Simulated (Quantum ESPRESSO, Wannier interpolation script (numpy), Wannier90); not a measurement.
# 2H NiS2 monolayer: intrinsic spin Hall effect, part 2 of 3

Aim: the intrinsic spin Hall conductivity of 2H NiS2 monolayer and its change with filling.

Quantum ESPRESSO and Wannier90; PBE, plane waves, spinors with spin–orbit coupling; Wannier interpolation.

So far. Step 3 (Relaxation): Over 12 geometries the lattice constant goes from 3.128 to 3.315 Å and the thickness between the outer atoms from 2.71 to 2.38 Å; the total force ends at 0.0047 eV/Å. Step 4 (SCF on spinors): The run, held to time reversal, converged; its Fermi energy lies at 0.07 eV on this program's zero.

## (8) Wannier90

Level of this step: PBE plane-wave DFT on spinors with spin-orbit coupling, PseudoDojo norm-conserving fully relativistic potentials; Wannier functions (Wannier90).

The subspace is chosen for smoothness across the zone with the frozen states kept; with no localisation steps the functions are the projections of the trial orbitals on that subspace.

Input file w.win:

```
num_wann = 28
num_bands = 94
exclude_bands = 1-8
dis_win_max = 20.88
dis_froz_max = 3.07
dis_num_iter = 40
dis_conv_tol = 1e-7
dis_mix_ratio = 0.8
num_iter = 0
conv_tol = 1e-6
conv_window = 4
num_print_cycles = 50
guiding_centres = true
spinors = true
spn_formatted = true
write_u_matrices = true
begin projections
f=0.000000,0.000000,0.500000:s;d
f=0.333333,0.666667,0.574568:s;p
f=0.333333,0.666667,0.425432:s;p
end projections
begin unit_cell_cart
ang
 3.31498192 0.00000000 0.00000000
 -1.65749096 2.87085856 0.00000000
 0.00000000 0.00000000 15.97000000
end unit_cell_cart
begin atoms_frac
Ni 0.00000000 0.00000000 0.50000000
S 0.33333333 0.66666667 0.57456774
S 0.33333333 0.66666667 0.42543226
end atoms_frac
mp_grid = 5 5 1
begin kpoints
 0.0000000000 0.0000000000 0.0000000000
 0.0000000000 0.2000000000 0.0000000000
 0.0000000000 0.4000000000 0.0000000000
 ... (the rest of the uniform mesh)
end kpoints
```

Command:

```sh
$ OMP_NUM_THREADS=1 mpirun -n 4 wannier90.x w > wannier90.out
```

What it wrote:

```text
[excerpt: banners, tables of k-points and intermediate centres left out]
                                    SYSTEM
                                    ------
                              Lattice Vectors (Ang)
                    a_1     3.314982   0.000000   0.000000
                    a_2    -1.657491   2.870859   0.000000
                    a_3     0.000000   0.000000  15.970000
                   Unit Cell Volume:     151.98400  (Ang^3)
                        Reciprocal-Space Vectors (Ang^-1)
                    b_1     1.895391   1.094304  -0.000000
                    b_2     0.000000   2.188608   0.000000
                    b_3     0.000000  -0.000000   0.393437
 *----------------------------------------------------------------------------*
 |   Site       Fractional Coordinate          Cartesian Coordinate (Ang)     |
 +----------------------------------------------------------------------------+
 | ni   1   0.00000   0.00000   0.50000   |    0.00000   0.00000   7.98500    |
 | s    1   0.33333   0.66667   0.57457   |   -0.00000   1.91391   9.17585    |
 | s    2   0.33333   0.66667   0.42543   |   -0.00000   1.91391   6.79415    |
 *----------------------------------------------------------------------------*
                                ------------
[... cut ...]
  WF centre and spread   10  ( -0.000000, -0.020857,  7.985000 )     0.58658240
  WF centre and spread   11  ( -0.000000,  0.020865,  7.985000 )     0.58658142
  WF centre and spread   12  ( -0.000000,  0.020865,  7.985000 )     0.58658142
  WF centre and spread   13  ( -0.000016,  1.913915,  9.144279 )     1.07756158
  WF centre and spread   14  ( -0.000016,  1.913915,  9.144279 )     1.07756161
  WF centre and spread   15  ( -0.000001,  1.913907,  9.252683 )     1.56566132
  WF centre and spread   16  ( -0.000001,  1.913907,  9.252683 )     1.56566133
  WF centre and spread   17  (  0.000011,  1.919373,  9.101761 )     1.58595861
  WF centre and spread   18  (  0.000011,  1.919373,  9.101761 )     1.58595867
  WF centre and spread   19  ( -0.000002,  1.908313,  9.101765 )     1.58597666
  WF centre and spread   20  ( -0.000002,  1.908313,  9.101765 )     1.58597672
  WF centre and spread   21  ( -0.000016,  1.913915,  6.825721 )     1.07756161
  WF centre and spread   22  ( -0.000016,  1.913915,  6.825721 )     1.07756158
  WF centre and spread   23  ( -0.000001,  1.913907,  6.717317 )     1.56566133
  WF centre and spread   24  ( -0.000001,  1.913907,  6.717317 )     1.56566132
  WF centre and spread   25  (  0.000011,  1.919373,  6.868239 )     1.58595867
  WF centre and spread   26  (  0.000011,  1.919373,  6.868239 )     1.58595861
  WF centre and spread   27  ( -0.000002,  1.908313,  6.868235 )     1.58597672
  WF centre and spread   28  ( -0.000002,  1.908313,  6.868235 )     1.58597666
  Sum of centres and spreads ( -0.000141, 30.622223,223.580000 )    32.79798029
         Spreads (Ang^2)       Omega I      =    23.453534569
        ================       Omega D      =     0.013257287
                               Omega OD     =     9.331188349
    Final Spread (Ang^2)       Omega Total  =    32.797980205
 Writing checkpoint file w.chk... done
 *---------------------------------------------------------------------------*
 |                               PLOTTING                                    |
 *---------------------------------------------------------------------------*
 *===========================================================================*
 *===========================================================================*
 All done: wannier90 exiting
```

Hardware: 4 MPI ranks of Arm Neoverse V2, shared host.

Wannier90's subspace iteration was stopped at its cap, which is common practice; the check of the interpolation is the first test of the model.

This step gave:

```yaml
gauge_invariant_spread: 23.45 Å²
diagonal_spread: 0.01326 Å²
off_diagonal_spread: 9.331 Å²
total_spread: 32.80 Å²
```

## (9) Check of the interpolation

Before any sum the model is held against the path.

Input file w.win:

```
(the same file with)
geninterp = true
```

Command:

```sh
$ OMP_NUM_THREADS=1 postw90.x w > geninterp.out
```

What it wrote:

```text
[excerpt: banners, tables of k-points and intermediate centres left out]
                                    SYSTEM
                                    ------
                              Lattice Vectors (Ang)
                    a_1     3.314982   0.000000   0.000000
                    a_2    -1.657491   2.870859   0.000000
                    a_3     0.000000   0.000000  15.970000
                   Unit Cell Volume:     151.98400  (Ang^3)
                        Reciprocal-Space Vectors (Ang^-1)
                    b_1     1.895391   1.094304  -0.000000
                    b_2     0.000000   2.188608   0.000000
                    b_3     0.000000  -0.000000   0.393437
 *----------------------------------------------------------------------------*
 |   Site       Fractional Coordinate          Cartesian Coordinate (Ang)     |
 +----------------------------------------------------------------------------+
 | ni   1   0.00000   0.00000   0.50000   |    0.00000   0.00000   7.98500    |
 | s    1   0.33333   0.66667   0.57457   |   -0.00000   1.91391   9.17585    |
 | s    2   0.33333   0.66667   0.42543   |   -0.00000   1.91391   6.79415    |
 *----------------------------------------------------------------------------*
 *-------------------------------- POSTW90 -----------------------------------*
 |  Number of Wannier Functions               :                28             |
 |  Number of electrons per state             :                 1             |
 |  Scissor shift applied to conduction bands :             0.000             |
 |  Number of valence bands                   :       not defined             |
 |  Fermi energy (eV)                         :             0.000             |
 |  Output verbosity (1=low, 5=high)          :                 1             |
[... cut ...]
 *----------------------------------------------------------------------------*
 *----------------------------------------------------------------------------*
 *------------------------Generic Band Interpolation--------------------------*
 |  Compute Properties at given k-points      :                 T             |
 |  Calculate band gradients                  :                 F             |
 |  Write data into a single file             :                 T             |
 *----------------------------------------------------------------------------*
 *---------------------------------- K-MESH ----------------------------------*
 +----------------------------------------------------------------------------+
 |                    Distance to Nearest-Neighbour Shells                    |
 |                    ------------------------------------                    |
 |          Shell             Distance (Ang^-1)          Multiplicity         |
 |          -----             -----------------          ------------         |
 +----------------------------------------------------------------------------+
 | The b-vectors are chosen automatically                                     |
 | The following shells are used:                       1,  2                 |
 +----------------------------------------------------------------------------+
 |                        Shell   # Nearest-Neighbours                        |
 |                        -----   --------------------                        |
 |                          1               2                                 |
 |                          2               6                                 |
 +----------------------------------------------------------------------------+
 | Completeness relation is fully satisfied [Eq. (B1), PRB 56, 12847 (1997)]  |
 +----------------------------------------------------------------------------+
 |                  b_k Vectors (Ang^-1) and Weights (Ang^2)                  |
 |                  ----------------------------------------                  |
 |            No.         b_k(x)      b_k(y)      b_k(z)        w_b           |
 |            ---        --------------------------------     --------        |
 +----------------------------------------------------------------------------+
 |                           b_k Directions (Ang^-1)                          |
 |                           -----------------------                          |
 |            No.           x           y           z                         |
 |            ---        --------------------------------                     |
 +----------------------------------------------------------------------------+
 Reading restart information from file w.chk :
 written on   at 23:44:34 ... done
 *---------------------------------------------------------------------------*
 |                      Generic Band Interpolation routines                  |
 *---------------------------------------------------------------------------*
 |                                All done.                                  |
 *---------------------------------------------------------------------------*
 *===========================================================================*
 *===========================================================================*
 All done: postw90 exiting
```

Wannier model against the run's bands. Electronic bands along the path, in eV, zero at the Fermi level; # counts the bands kept:

| point | #13 | #14 | #15 | #16 | #17 | #18 | #19 | #20 |
| --- | --- | --- | --- | --- | --- | --- | --- | --- |
| Γ | 0.45 | 0.45 | 0.50 | 0.50 | 0.54 | 0.54 | 0.63 | 0.63 |
| M | -1.91 | -1.91 | -1.55 | -1.55 | 0.87 | 0.87 | 1.33 | 1.33 |
| K | -2.52 | -2.45 | -1.28 | -1.11 | -0.14 | -0.10 | 1.50 | 1.53 |
| Γ | 0.45 | 0.45 | 0.50 | 0.50 | 0.54 | 0.54 | 0.63 | 0.63 |

The same for DFT:

| point | #13 | #14 | #15 | #16 | #17 | #18 | #19 | #20 |
| --- | --- | --- | --- | --- | --- | --- | --- | --- |
| Γ | 0.45 | 0.45 | 0.50 | 0.50 | 0.54 | 0.54 | 0.63 | 0.63 |
| M | -1.92 | -1.92 | -1.57 | -1.57 | 0.89 | 0.89 | 1.34 | 1.34 |
| K | -2.52 | -2.45 | -1.26 | -1.09 | -0.11 | -0.07 | 1.49 | 1.52 |
| Γ | 0.45 | 0.45 | 0.50 | 0.50 | 0.54 | 0.54 | 0.63 | 0.63 |

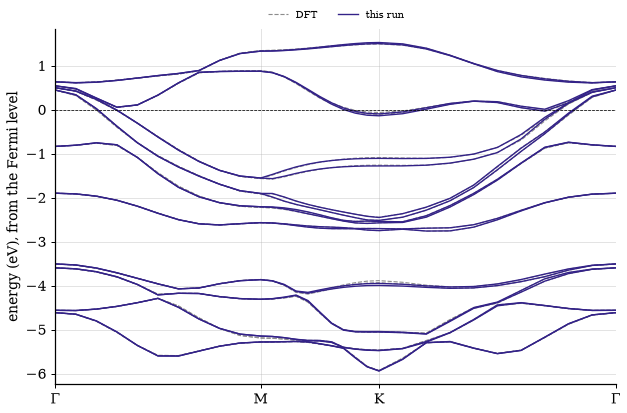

Electronic bands along the path; dashed: DFT.

Numbers from this step:

* miss along the path near the Fermi energy, r.m.s.: 0.0102 eV
* miss along the path near the Fermi energy, largest: 0.0366 eV

## (10) Interpolation on dense meshes

Now the model is summed over the zone. Several meshes show the convergence; the finer ones use the symmetry of the state to skip equivalent points.

A script takes Wannier90's subspace and gauge as they are, with no iterations of its own, and reads the exact spin matrices. Pairs of states closer than 0.02 eV are damped in the spin and orbital sums (the key broadening serves the optics alone). Meshes are rounded to multiples of the Wannier mesh, and the results are averaged over the point group, which imposes its zeros and equalities. The cell holds 16.0 Å along the normal, vacuum included. Logs give S/cm of that cell; tables and results give the sheet's conductance, and components with a current or field along the normal have no meaning.

Input file berry.in:

```
seed = w
model = wannier90
reduce_mesh = true
fermi_energy = 0.06987
temperature = 100
threads = 4
electrons = 22
meshes = 55 55 1  120 120 1  180 180 1
outer_window = -16.43 20.88
frozen_window = -16.43 3.07
broadening = 0.1
plane = -0.5 -0.5 -0.0  1 0 0  0 1 0
plane_points = 61
node_window = 0.2
node_mesh = 14
filled_bands = 22
```

Command:

```sh
$ python berry.py berry.in
```

What it wrote:

```text
Wannier interpolation of Berry-phase quantities

 bands 94, functions 28, k-points 25 (5 5 1), neighbours 8
 states in the outer window: 76 to 92; frozen: 26 to 26
 subspace: Omega_I = 23.4535 A^2 [...]; least singular value of the projections 4.14e-01; [...]; share on the trial orbitals 0.9701
 total spread 32.7980 A^2
   n      centre (A)                     spread (A^2)
   1   -0.0001    0.0000    7.9850     1.9966
   2   -0.0001    0.0000    7.9850     1.9966
   3    0.0000    0.0000    7.9850     0.5585
   4    0.0000    0.0000    7.9850     0.5585
   5    0.0000   -0.0091    7.9850     0.5202
   6    0.0000   -0.0091    7.9850     0.5202
[...]
sums are averaged over 24 operations of the point group (12 with time reversal)
 Fermi level of the model for 22 electrons at 100 K: 0.0965 eV (+27 meV from the typed one)
 model ready after 1 s

 anomalous Hall conductivity at the Fermi level (S/cm)
   mesh            T = 0: yz          zx          xy    |  T: yz          zx          xy       seconds   points summed
   55   55    1          0.0         0.0         0.0  |         0.0         0.0         0.0       1.1      3025
  120  120    1          0.0         0.0         0.0  |         0.0         0.0         0.0       0.6      1525
  180  180    1          0.0         0.0         0.0  |         0.0         0.0         0.0       1.2      3175
 mesh 55 55 1: spin Hall z:xy x:yz y:zx     -40.4      -1.7       3.3; orbital     763.2    -230.5    -290.1; Nernst   0.000   0.000   0.000
 mesh 120 120 1: spin Hall z:xy x:yz y:zx     -38.9      -1.6       3.0; orbital     757.8    -230.8    -291.6; Nernst   0.000   0.000   0.000
 mesh 180 180 1: spin Hall z:xy x:yz y:zx     -38.9      -1.6       3.1; orbital     760.2    -230.8    -290.5; Nernst   0.000   0.000   0.000
 largest part removed by the averaging on the shifted mesh 55 55 1 (noise of model and mesh): ahc 3, shc 4, ohc 10

 at the Fermi level, T = 100 K: states below 22.000, density of states 3.723 /eV a cell
[...]
plasma energies xx yy zz (eV):    2.141    2.141    0.000
[...]
spin Hall conductivity ((hbar/e) S/cm); rows current, columns field
   x         0.0        0.0        0.0
             0.0        0.0       -1.6
             0.0       -3.1        0.0
   y         0.0        0.0        1.6
             0.0        0.0        0.0
             3.1        0.0        0.0
   z         0.0      -38.9        0.0
            38.9        0.0        0.0
             0.0        0.0        0.0
 orbital (atom-centred) Hall conductivity ((hbar/e) S/cm); rows current, columns field
   x         0.0        0.0        0.0
             0.0        0.0     -230.8
             0.0      290.5        0.0
   y         0.0        0.0      230.8
             0.0        0.0        0.0
          -290.5        0.0        0.0
   z         0.0      760.2        0.0
          -760.2        0.0        0.0
             0.0        0.0        0.0
[...]
curvature map on 61 x 61 points: largest |Omega| x y z (A^2)        0.0        0.0       18.9

 touching points of neighbouring bands within 0.2 eV: 9 found (0 s; the search isn't exhaustive)
    k (fractional)              lower band  E-EF (eV)  Chern number
  -0.1087   0.0000   0.0000       21       0.163 line or unresolved
   0.0000  -0.1359   0.0000       21       0.032 line or unresolved
   0.1962   0.0000   0.0000       23       0.068 line or unresolved
   0.0000   0.2058   0.0000       23       0.101 line or unresolved
  -0.1907  -0.2018   0.0000       23       0.171 line or unresolved
   0.3931  -0.2127   0.0000       23       0.180 line or unresolved
  -0.2128   0.3931   0.0000       23       0.180 line or unresolved
  -0.1977   0.1977   0.0000       23       0.073 line or unresolved
   0.1925  -0.1925   0.0000       23       0.057 line or unresolved

 hybrid Wannier centres of the lowest 22 bands of the model
   normal  place   least direct gap (eV)   Z2
   b3      0.0          0.003      not separated

 done after 7 s
```

The job ended after 7 s (4 threads; peak memory 0.19 GiB).

Counting electrons on the dense mesh moves the Fermi energy by +27 meV from the typed one; the mesh and smearing of the self-consistent run and the miss of the model all enter. All sums of the script use the moved value.

The model follows the run's bands within 1.5 eV of the Fermi energy to 10 meV r.m.s. and 37 meV at worst, inside the 50 and 400 meV that were set as limits.

On the meshes from coarse to fine the spin Hall component z:xy at 100 K reads -0.167, -0.160 and -0.160 (hbar/e) e²/h. The last step changes it by under 1 %, so at the Fermi energy the sum has settled for this model.

Hybrid Wannier centre against k along the second vector; 7 of 22 lines; values in fraction of the first vector:

| k along the second vector | 1 | 2 | 3 | 4 | 5 | 6 | 7 |
| --- | --- | --- | --- | --- | --- | --- | --- |
| 0.0 | 0.001 | 0.001 | 0.063 | 0.063 | 0.165 | 0.165 | 0.285 |
| 0.1 | 0.003 | 0.004 | 0.053 | 0.074 | 0.074 | 0.143 | 0.149 |
| 0.2 | 0 | 0 | 0.003 | 0.003 | 0.065 | 0.067 | 0.158 |
| 0.3 | 0 | 0 | 0.004 | 0.004 | 0.064 | 0.066 | 0.205 |
| 0.4 | 0 | 0 | 0.004 | 0.004 | 0.065 | 0.066 | 0.228 |
| 0.5 | 0.004 | 0.004 | 0.066 | 0.066 | 0.234 | 0.234 | 0.273 |
| 0.6 | 0 | 0 | 0.004 | 0.004 | 0.065 | 0.066 | 0.228 |
| 0.7 | 0 | 0 | 0.004 | 0.004 | 0.064 | 0.066 | 0.205 |
| 0.8 | 0 | 0 | 0.003 | 0.003 | 0.065 | 0.067 | 0.158 |
| 0.9 | 0.003 | 0.004 | 0.053 | 0.074 | 0.074 | 0.143 | 0.149 |
| 1.0 | 0.001 | 0.001 | 0.063 | 0.063 | 0.165 | 0.165 | 0.285 |

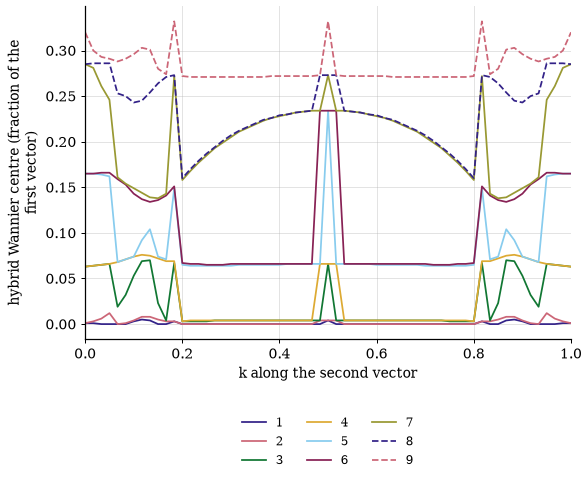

Hybrid Wannier centre, plotted against k along the second vector.

The lowest 22 bands of the model come within 2.9 meV of the next, too close against the model's miss for its index to be trusted.

T = 100 K, mesh [180, 180, 1]. Spin Hall conductivity, z:xy against shift of the Fermi energy, zero at the neutral filling:

| shift of the Fermi energy (eV) | spin Hall conductivity, z:xy ((hbar/e) e²/h) |
| --- | --- |
| -1.4 | 0.0880 |
| -1.2 | -0.00300 |
| -1.0 | -0.115 |
| -0.8 | -0.066 |
| -0.6 | -0.00500 |
| -0.4 | -0.006 |
| -0.2 | -0.04 |
| 0.0 | -0.160 |
| 0.2 | -0.528 |
| 0.4 | 0.165 |
| 0.6 | 0.485 |
| 0.8 | 1.17 |
| 1.0 | 0.116 |
| 1.2 | 0.0310 |
| 1.4 | -0.00600 |

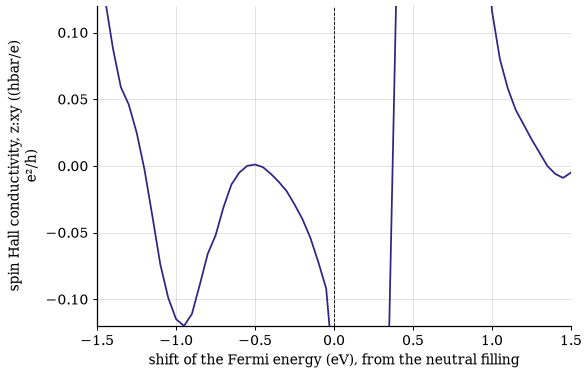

Spin Hall conductivity, z:xy, plotted against shift of the Fermi energy.

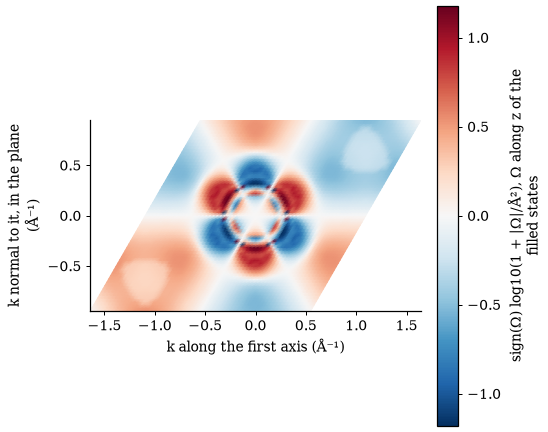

Sign(Ω) log10(1 + |Ω|/Å²), Ω along z of the filled states over k along [1.0, 0.0, 0.0] and k along [0.0, 1.0, 0.0].

[end of part 2 of 3]

[Logs and program files are shortened in this print: banners, set-up blocks, solver, clock and traceback lines can be left out without a mark of their own.]

[Logs are printed without paths, hosts, clocks, repeated set-up lines and the standing remarks that a program may print on its own settings, such as how far it seeks lower states.]

[Hosts, paths, dates, database ids (printed as entryN), source tags and the programs' standing remarks are cut or masked in the printed files.]

[Where a cell is said to come from a database of computed structures, the database is the Materials Project.]

[Lattice constants of own cells that a recipe calls measured were typed without a cited source.]

[This study's Quantum ESPRESSO runs used version 7.5.]
